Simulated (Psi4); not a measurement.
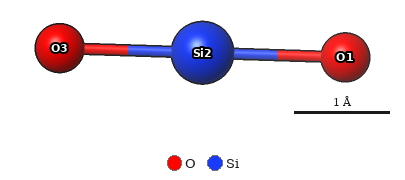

Fig. 1: The structure (ball-and-stick view, seen at an oblique angle; atoms are numbered from 1 in the order of the input).

# Property calculation, with input and output: SiO$_{2}$

The run: property calculation of SiO$_{2}$, SMILES O=[Si]=O. Method and program: CASSCF/aug-cc-pVDZ, RHF (Psi4 1.11).

The geometry comes from this level: PBE0-D4/def2-TZVP.

### Input (calc.inp)
```
memory 1600 MB

molecule geom {
  0 1
  O      0.697730     1.229600     0.518760
  Si    -0.000010     0.000000     0.000000
  O     -0.697730    -1.229610    -0.518760
  symmetry c1
}

set {
  basis aug-cc-pVDZ
  puream true
  scf_type df
  restricted_docc [14]
  active [3]
  mcscf_type df
  mcscf_maxiter 80
  mcscf_r_convergence 0.0001
  mcscf_e_convergence 1e-06
  nat_orbs true
}

energy_value, wavefunction = energy("casscf", return_wfn=True)
oeprop(wavefunction, "DIPOLE", "QUADRUPOLE", "MULLIKEN_CHARGES", "LOWDIN_CHARGES", title="CASSCF")
```

Command:
```bash
psi4 -i calc.inp -o calc.out -n 1
```

### Output
```
Psi4 1.11 release

   => Loading Basis Set <=

    Name: AUG-CC-PVDZ
    Role: ORBITAL
    Keyword: BASIS

         ---------------------------------------------------------
                                   SCF
                              RHF Reference
                        1 Threads,   1525 MiB Core
         ---------------------------------------------------------

  ==> Geometry <==

    Molecular point group: c1
    Full point group: C_inf_v

    Geometry (in Angstrom), charge = 0, multiplicity = 1:

       Center              X                  Y                   Z               Mass
    ------------   -----------------  -----------------  -----------------  -----------------
         O           -0.000005956041    -0.000000107806     1.505944328419    15.994914619570
         SI          -0.000005956041    -0.000000107806    -0.000000293803    27.976926534650
         O            0.000016373835     0.000000296371    -1.505943814524    15.994914619570

  Running in c1 symmetry.

  Rotational constants: A = ************  B =      0.23236  C =      0.23236 [cm^-1]
  Rotational constants: A = ************  B =   6966.06610  C =   6966.06610 [MHz]
  Nuclear repulsion =   89.956438948079580

  Charge       = 0
  Multiplicity = 1
  Electrons    = 30
  Nalpha       = 15
  Nbeta        = 15

  ==> Algorithm <==

  SCF Algorithm Type is DF.
  DIIS enabled.
  MOM disabled.
  Fractional occupation disabled.
  Guess Type is SAD.
  Energy threshold   = 1.00e-08
  Density threshold  = 1.00e-08
  Integral threshold = 1.00e-12

  ==> Primary Basis <==

  Basis Set: AUG-CC-PVDZ
    Blend: AUG-CC-PVDZ
    Number of shells: 29
    Number of basis functions: 73
    Number of Cartesian functions: 79
    Spherical Harmonics?: true
    Max angular momentum: 2

   => Loading Basis Set <=

    Name: (AUG-CC-PVDZ AUX)
    Role: JKFIT
    Keyword: DF_BASIS_SCF

  ==> Integral Setup <==

  DFHelper Memory: AOs need 0.013 GiB; user supplied 1.118 GiB.
  SCF_SUBTYPE=INCORE selected. In-core MEM_DF algorithm will be used.
  Using in-core AOs.

  ==> MemDFJK: Density-Fitted J/K Matrices <==

    J tasked:                   Yes
    K tasked:                   Yes
    wK tasked:                   No
    Memory [MiB]:              1144
    Algorithm:                 Core
    Schwarz Cutoff:           1E-12
    Mask sparsity (%):       0.0000
    Fitting Condition:        1E-10

   => Auxiliary Basis Set <=

  Basis Set: (AUG-CC-PVDZ AUX)
    Blend: AUG-CC-PVDZ-JKFIT
    Number of shells: 96
    Number of basis functions: 300
    Number of Cartesian functions: 352
    Spherical Harmonics?: true
    Max angular momentum: 3

  Minimum eigenvalue in the overlap matrix is 8.1910198603E-04.
  Reciprocal condition number of the overlap matrix is 1.6502414098E-04.
    Using symmetric orthogonalization.

  ==> Pre-Iterations <==

  SCF Guess: Superposition of Atomic Densities via on-the-fly atomic UHF (no occupation information).

   -------------------------
    Irrep   Nso     Nmo
   -------------------------
     A         73      73
   -------------------------
    Total      73      73
   -------------------------

  ==> Iterations <==

                           Total Energy        Delta E     RMS |[F,P]|

   @DF-RHF iter SAD:  -437.50069201118851   -4.37501e+02   0.00000e+00
   @DF-RHF iter   1:  -438.40700753501153   -9.06316e-01   1.04709e-02 DIIS/ADIIS
   @DF-RHF iter   2:  -438.45029858039948   -4.32910e-02   9.87849e-03 DIIS/ADIIS
   @DF-RHF iter   3:  -438.65192198270557   -2.01623e-01   2.74137e-04 DIIS/ADIIS
   @DF-RHF iter   4:  -438.65220959265025   -2.87610e-04   4.28161e-05 DIIS
   @DF-RHF iter   5:  -438.65222086830022   -1.12756e-05   1.17557e-05 DIIS
   @DF-RHF iter   6:  -438.65222215426849   -1.28597e-06   3.41516e-06 DIIS
   @DF-RHF iter   7:  -438.65222228422067   -1.29952e-07   9.46255e-07 DIIS
   @DF-RHF iter   8:  -438.65222229352008   -9.29941e-09   1.87088e-07 DIIS
   @DF-RHF iter   9:  -438.65222229377281   -2.52726e-10   2.96244e-08 DIIS
   @DF-RHF iter  10:  -438.65222229377537   -2.55795e-12   1.89643e-08 DIIS
   @DF-RHF iter  11:  -438.65222229377582   -4.54747e-13   1.89928e-09 DIIS
  Energy and wave function converged.

  ==> Post-Iterations <==

    Orbital Energies [Eh]
    ---------------------

    Doubly Occupied:

       1A    -68.905768     2A    -20.596046     3A    -20.596030
       4A     -6.253877     5A     -4.359606     6A     -4.359220
       7A     -4.359220     8A     -1.335455     9A     -1.309226
      10A     -0.658192    11A     -0.573926    12A     -0.556473
      13A     -0.556473    14A     -0.510525    15A     -0.510525

    Virtual:

      16A     -0.011083    17A      0.044612    18A      0.044612
      19A      0.068081    20A      0.095106    21A      0.126207
      22A      0.126207    23A      0.195652    24A      0.195652
      25A      0.198117    26A      0.209659    27A      0.209659
      28A      0.243226    29A      0.275879    30A      0.275879
      31A      0.317107    32A      0.337478    33A      0.435403
      34A      0.435403    35A      0.472063    36A      0.538267
      37A      0.538267    38A      0.562301    39A      0.632022
      40A      0.632022    41A      0.791285    42A      0.797604
      43A      0.797604    44A      0.947559    45A      0.947559
      46A      0.961818    47A      1.114945    48A      1.114945
      49A      1.246296    50A      1.246296    51A      1.252382
      52A      1.310940    53A      1.310940    54A      1.396318
      55A      1.496303    56A      1.496303    57A      1.520471
      58A      1.644947    59A      1.857210    60A      1.903706
      61A      1.903706    62A      3.097394    63A      3.198149
      64A      3.559747    65A      3.559747    66A      3.626676
      67A      3.626676    68A      3.666024    69A      3.667801
      70A      3.667801    71A      3.679836    72A      3.679836
      73A      3.833274

    Final Occupation by Irrep:
              A
    DOCC [    15 ]
    NA   [    15 ]
    NB   [    15 ]

  @DF-RHF Final Energy:  -438.65222229377582

   => Energetics <=

    Nuclear Repulsion Energy =             89.9564389480795796
    One-Electron Energy =                -786.3362010760010889
    Two-Electron Energy =                 257.7275398341456594
    Total Energy =                       -438.6522222937758215

Computation Completed

Properties will be evaluated at   0.000000,   0.000000,   0.000000 [a0]

Properties computed using the SCF density matrix

 Multipole Moments:

 ------------------------------------------------------------------------------------
     Multipole            Electronic (a.u.)      Nuclear  (a.u.)        Total (a.u.)
 ------------------------------------------------------------------------------------

 L = 1.  Multiply by 2.5417464519 to convert [e a0] to [Debye]
 Dipole X            :         -0.0000301           -0.0000001           -0.0000302
 Dipole Y            :         -0.0000005           -0.0000000           -0.0000005
 Dipole Z            :         -0.0000017           -0.0000000           -0.0000017
 Magnitude           :                                                    0.0000302

 ------------------------------------------------------------------------------------

	total time  =          1 seconds =       0.02 minutes
  Constructing Basis Sets for MCSCF...

   => Loading Basis Set <=

    Name: (AUG-CC-PVDZ AUX)
    Role: JKFIT
    Keyword: DF_BASIS_SCF

         ---------------------------------------------------------
                Multi-Configurational Self-Consistent Field
                            (a 'D E T C I' module)

         ---------------------------------------------------------

   ==> Parameters <==

    EX LEVEL       =        2      H0 BLOCKSIZE  =     1000
    VAL EX LEVEL   =        0      H0 GUESS SIZE =     1000
    H0COUPLINGSIZE =        0      H0 COUPLING   =       NO
    MAXITER        =       12      NUM PRINT     =       20
    NUM ROOTS      =        1      ICORE         =        1
    PRINT LVL      =        1      FCI           =      YES
    R CONV         = 1.00e-07      MIXED         =      YES
    E CONV         = 1.00e-06      MIXED4        =      YES
    R4S            =       NO      REPL OTF      =       NO
    DIAG METHOD    =      SEM      FOLLOW ROOT   =        0
    PRECONDITIONER = DAVIDSON      UPDATE        = DAVIDSON
    S              =   0.0000      Ms0           =      YES
    GUESS VECTOR   =  H0BLOCK      OPENTYPE      =     NONE
    COLLAPSE SIZE  =        1      HD AVG        = EVANGELISTI
    MAX NUM VECS   =       13      REF SYM       =     AUTO
    IOPEN        =       NO

    EX ALLOW       =  1  1
    STATE AVERAGE  =  0(1.00)

   ==> CI Orbital and Space information <==

   ------------------------------------
               Space    Total     A
   ------------------------------------
                 Nso       73    73
                 Nmo       73    73
               Ndocc       15    15
               Nsocc        0     0
   ------------------------------------
               MCSCF Spaces
   ------------------------------------
         Frozen DOCC        0     0
     Restricted DOCC       14    14
              Active        3     3
     Restricted UOCC       56    56
         Frozen UOCC        0     0
   ------------------------------------

   ==> Setting up CI strings <==

    There are 3 alpha and 3 beta strings
    The CI space requires 9 (9.00E+00) determinants and 1 blocks

   ==> Setting up DF-MCSCF integrals <==

  DFHelper Memory: AOs need 0.013 GiB; user supplied 1.192 GiB.
  SCF_SUBTYPE=INCORE selected. In-core MEM_DF algorithm will be used.
  Using in-core AOs.

  ==> MemDFJK: Density-Fitted J/K Matrices <==

    J tasked:                   Yes
    K tasked:                   Yes
    wK tasked:                   No
    Memory [MiB]:              1220
    Algorithm:                 Core
    Schwarz Cutoff:           1E-12
    Mask sparsity (%):       0.0000
    Fitting Condition:        1E-10

   => Auxiliary Basis Set <=

  Basis Set: (AUG-CC-PVDZ AUX)
    Blend: AUG-CC-PVDZ-JKFIT
    Number of shells: 96
    Number of basis functions: 300
    Number of Cartesian functions: 352
    Spherical Harmonics?: true
    Max angular momentum: 3

  DFHelper Memory: AOs need 0.013 GiB; user supplied 1.192 GiB.
  SCF_SUBTYPE=INCORE selected. In-core MEM_DF algorithm will be used.
  Using in-core AOs.

   ==> Starting DF-MCSCF iterations <==

           Iter         Total Energy       Delta E   Orb RMS    CI RMS  NCI NORB
   @DF-MCSCF  1:   -438.652258591396   -3.6298e-05  1.28e-05  2.44e-16    1    1  Initial CI
      Warning! Maxstep = 1.78, scaling to 0.50
   @DF-MCSCF  2:   -438.652361817217   -1.0323e-04  3.12e-05  2.06e-13    3    1  TS
   @DF-MCSCF  3:   -438.653021524699   -6.5971e-04  2.22e-04  1.08e-10    3    1  TS
      Warning! Maxstep = 0.83, scaling to 0.50
   @DF-MCSCF  4:   -438.660023796472   -7.0023e-03  1.58e-03  3.42e-10    3    1  TS, DIIS
   @DF-MCSCF  5:   -438.660660594351   -6.3680e-04  8.85e-04  1.65e-08    3    1  TS, DIIS
   @DF-MCSCF  6:   -438.660664674636   -4.0803e-06  8.78e-04  3.60e-08    2    1  TS, DIIS
   @DF-MCSCF  7:   -438.660699028527   -3.4354e-05  8.50e-04  3.98e-07    2    1  TS, DIIS
   @DF-MCSCF  8:   -438.660843296919   -1.4427e-04  7.40e-04  5.95e-08    3    1  TS, DIIS
   @DF-MCSCF  9:   -438.660924050734   -8.0754e-05  7.21e-04  1.77e-07    3    1  TS, DIIS
   @DF-MCSCF 10:   -438.660771686010    1.5236e-04  7.61e-04  5.12e-07    3    1  TS, DIIS
   @DF-MCSCF 11:   -438.660773555024   -1.8690e-06  7.62e-04  2.24e-07    2    1  TS, DIIS
   @DF-MCSCF 12:   -438.661224405763   -4.5085e-04  3.43e-04  1.70e-07    4    1  TS, DIIS
   @DF-MCSCF 13:   -438.661378354017   -1.5395e-04  1.92e-04  6.48e-08    4    1  TS, DIIS
   @DF-MCSCF 14:   -438.661310557101    6.7797e-05  1.92e-04  5.32e-08    4    1  TS, DIIS
   @DF-MCSCF 15:   -438.661384481584   -7.3924e-05  1.46e-04  3.05e-08    4    1  TS, DIIS
   @DF-MCSCF 16:   -438.661504740288   -1.2026e-04  1.74e-04  4.07e-08    4    1  TS, DIIS
   @DF-MCSCF 17:   -438.661381936755    1.2280e-04  8.63e-05  6.39e-08    4    1  TS, DIIS
   @DF-MCSCF 18:   -438.661355765523    2.6171e-05  7.60e-05  1.59e-08    4    1  TS, DIIS
   @DF-MCSCF 19:   -438.661381354084   -2.5589e-05  3.13e-05  5.59e-09    4    1  TS, DIIS
   @DF-MCSCF 20:   -438.661384426369   -3.0723e-06  1.91e-05  1.24e-08    4    1  TS, DIIS
   @DF-MCSCF 21:   -438.661385725526   -1.2992e-06  1.52e-05  1.43e-08    3    1  TS, DIIS
   @DF-MCSCF 22:   -438.661387659862   -1.9343e-06  1.21e-05  1.75e-14    5    1  TS, DIIS
   @DF-MCSCF 23:   -438.661389345633   -1.6858e-06  7.15e-06  1.63e-14    5    1  TS, DIIS
   @DF-MCSCF 24:   -438.661389829490   -4.8386e-07  4.54e-06  1.20e-14    5    1  TS, DIIS

          @DF-MCSCF has converged!

   @DF-MCSCF Final Energy: -438.661389829490190

   Computing CI Natural Orbitals

   ==> Starting CI iterations <==

    H0 Block Eigenvalue = -438.66138983

    Simultaneous Expansion Method (Block Davidson Method)
    Using 1 initial trial vectors

     Iter   Root       Total Energy       Delta E      C RMS

   @CI  0:     0   -438.661389829490   -1.4713E+00   4.3617E-13
    Warning: Norm of correction (root 0) is < 1.0E-13
   @CI  1:     0   -438.661389829490   2.2204E-16   2.9087E-14 c

   ==> Energetics <==

    SCF energy =         -438.652222293775822
    Total MCSCF energy = -438.661389829490190

   ==> MCSCF root 0 information <==

    MCSCF Root 0 energy =  -438.661389829490076

   Active Space Natural occupation numbers:

         A   1.983667         A   0.015873         A   0.000459

   The 9 most important determinants:

    *   1   -0.995908  (    0,    0)  15AX
    *   2    0.089088  (    1,    1)  16AX
    *   3    0.015150  (    2,    2)  17AX

Properties will be evaluated at   0.000000,   0.000000,   0.000000 [a0]

Properties computed using the CASSCF density matrix

 Multipole Moments:

 ------------------------------------------------------------------------------------
     Multipole            Electronic (a.u.)      Nuclear  (a.u.)        Total (a.u.)
 ------------------------------------------------------------------------------------

 L = 1.  Multiply by 2.5417464519 to convert [e a0] to [Debye]
 Dipole X            :         -0.0001077           -0.0000001           -0.0001078
 Dipole Y            :          0.0000400           -0.0000000            0.0000400
 Dipole Z            :          0.0000114           -0.0000000            0.0000114
 Magnitude           :                                                    0.0001155

 ------------------------------------------------------------------------------------

Properties will be evaluated at   0.000000,   0.000000,   0.000000 [a0]

Properties computed using the CASSCF density matrix

 Multipole Moments:

 ------------------------------------------------------------------------------------
     Multipole            Electronic (a.u.)      Nuclear  (a.u.)        Total (a.u.)
 ------------------------------------------------------------------------------------

 L = 1.  Multiply by 2.5417464519 to convert [e a0] to [Debye]
 Dipole X            :         -0.0001077           -0.0000001           -0.0001078
 Dipole Y            :          0.0000400           -0.0000000            0.0000400
 Dipole Z            :          0.0000114           -0.0000000            0.0000114
 Magnitude           :                                                    0.0001155

 L = 2.  Multiply by 1.3450342976 to convert [e a0^2] to [Debye ang]
 Quadrupole XX       :        -14.8392260            0.0000000          -14.8392259
 Quadrupole XY       :          0.0499390            0.0000000            0.0499390
 Quadrupole XZ       :          0.0009921           -0.0009607            0.0000314
 Quadrupole YY       :        -14.7629685            0.0000000          -14.7629685
 Quadrupole YZ       :          0.0000441           -0.0000174            0.0000268
 Quadrupole ZZ       :       -155.1325832          129.5792325          -25.5533506
 Traceless XX        :         46.7390332          -43.1930775            3.5459557
 Traceless YY        :         46.8152907          -43.1930775            3.6222132
 Traceless ZZ        :        -93.5543240           86.3861550           -7.1681690

 ------------------------------------------------------------------------------------
  Mulliken Charges: (a.u.)
   Center  Symbol    Alpha    Beta     Spin     Total
       1     O     4.38367  4.38367  0.00000 -0.76733
       2    SI     6.23267  6.23267  0.00000  1.53467
       3     O     4.38367  4.38367  0.00000 -0.76734

   Total alpha = 15.00000, Total beta = 15.00000, Total charge = -0.00000

  Lowdin Charges: (a.u.)
   Center  Symbol    Alpha    Beta     Spin     Total
       1     O     4.26826  4.26826  0.00000 -0.53652
       2    SI     6.46347  6.46347  0.00000  1.07305
       3     O     4.26826  4.26826  0.00000 -0.53653

  Total alpha = 15.00000, Total beta = 15.00000, Total charge = -0.00000

    Psi4 run time: 0:00:01.56
```

### Key numbers

| quantity | value |
| --- | --- |
| outcome | converged |
| total energy | −438.661390 hartree |
| SCF energy | −438.652222 hartree |
| CASSCF energy | −438.661390 hartree |
| correlation energy | −0.009168 hartree |
| basis functions | 73 |
| hardware | 1 thread of AMD EPYC (Zen 5), 16 GiB of memory available, shared host |
| wall time | 2.1 s |
| peak memory | 0.27 GiB |

### Notes

Further notes kept with the run: active space taken by orbital order; may be a local solution.
